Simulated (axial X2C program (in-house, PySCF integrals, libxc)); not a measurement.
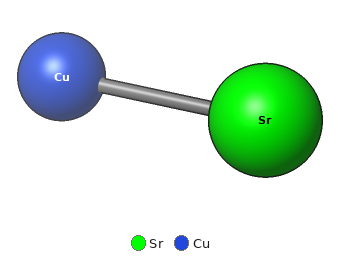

**Figure 1.** The molecule at the reference distance of 2.845 Å.

## Relativistic diatomic calculation for SrCu

- system: SrCu, single determinant with M_S = 1/2 and |Λ| = 0.
- method: BLYP, spin-free X2C-1e, Sr dyall-cv3z, Cu dyall-cv3z (cores contracted) (axial X2C program (in-house, PySCF integrals, libxc))

The input:
```
{"zs": [38, 29], "q": 0, "bas": ["dyall-cv3z", "dyall-cv3z"], "levels": ["PBE0", "HF", "BLYP"], "cc": true, "r0": 2.97, "thr": -1.0, "nmax": 90, "npts": 10, "nst": 2, "ntry": 6}
```

The line is the task of a batch: nuclear charges, charge, bases, the levels to run, a first guess of the distance and further settings. This report covers BLYP without spin-orbit coupling. The log is that of the reference distance 2.845 Å.

Hardware: 1 thread of Arm Neoverse V2, 24 GiB of memory available, shared host.

Launched within a batch (the task file carries these settings):
```bash
python <driver script> task.json out
```

Log:
```
spin-free X2C-1e  BLYP
basis functions 238  fitting functions 1268  grid points 5803
iter        total energy     max residual
   1      -4834.392185070     1.31e-01
   2      -4834.398048091     8.50e-02
   3      -4834.402734935     3.02e-02
   4      -4834.403265500     6.32e-03
   5      -4834.403386405     5.24e-03
   6      -4834.403452246     1.20e-03
   7      -4834.403460845     2.96e-04
   8      -4834.403462817     3.18e-04
   9      -4834.403463269     1.18e-04
  10      -4834.403463379     2.60e-05
  11      -4834.403463385     7.02e-06
converged
one-electron -7113.24815997  Coulomb 2248.03638167  exact exchange 0.00000000  xc functional -174.16647821  nuclear repulsion 204.97479312
```

The points of the curve:

| R (Å) | E (hartree) | dipole (D; origin at the first atom, positive when the second is positive) | highest filled (eV) | lowest empty (eV) |
| --- | --- | --- | --- | --- |
| 2.674 | −4834.402636 | −2.80 | −3.02 | −2.53 |
| 2.760 | −4834.403527 | −3.02 | −3.06 | −2.58 |
| 2.845 | −4834.403463 | −3.23 | −3.10 | −2.63 |
| 2.945 | −4834.402462 | −3.48 | −3.15 | −2.69 |
| 3.044 | −4834.400713 | −3.71 | −3.19 | −2.75 |

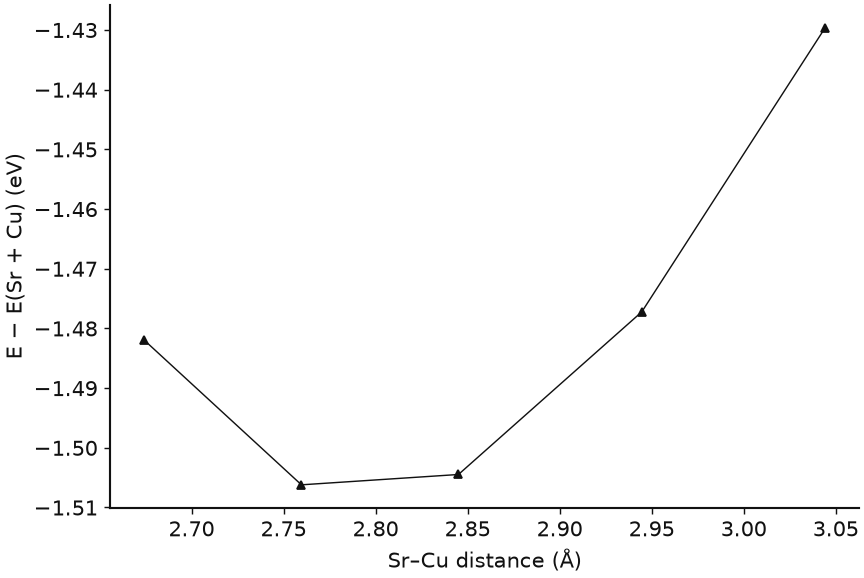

**Figure 2.** Energy at 5 bond lengths, for one set of occupations held fixed; the line joins the points. A polynomial of degree 3 through 5 points gives rₑ = 2.795 Å, ωₑ = 154.0 cm⁻¹ and Bₑ = 0.05884 cm⁻¹. The minimum lies 1.51 eV below Sr + Cu, each computed as one determinant at the same level.

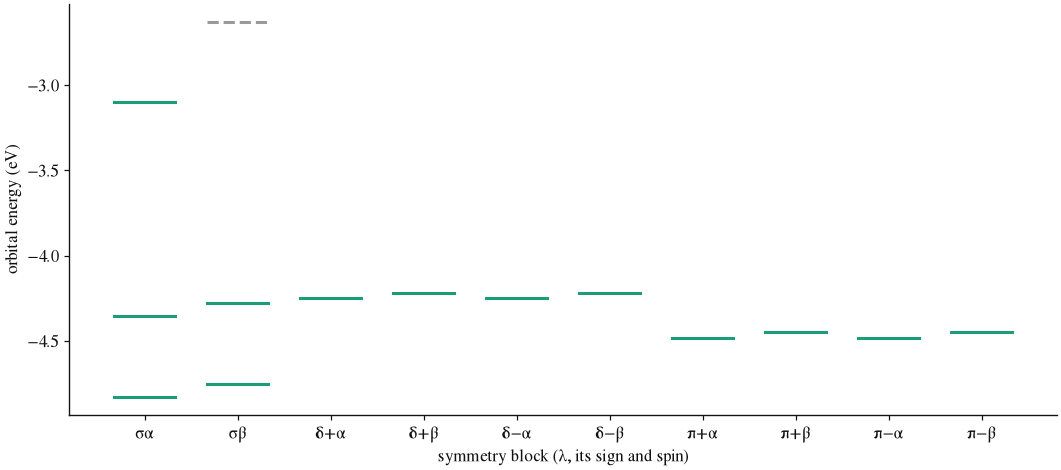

**Figure 3.** Orbital energies near the frontier at 2.85 Å, filled (solid) and empty (dashed); a label such as π−α means λ = −1 and α spin. The highest filled orbital (σα; 39 % Sr s, 29 % Sr p) lies at −3.10 eV, the lowest empty one (σβ; 44 % Sr s, 24 % Sr p) at −2.63 eV.

Results in brief:

```tsv
quantity	value
outcome	converged
bond length rₑ	2.795 Å
ωₑ	154.0 cm⁻¹
energy at the minimum	−4834.40360 hartree
depth below the fragments	1.51 eV
largest ⟨S²⟩ along the curve	0.75
wall time	3.2 s
peak memory	0.92 GiB
```

Notes:

Limits: 5 of the 10 points asked for were kept.
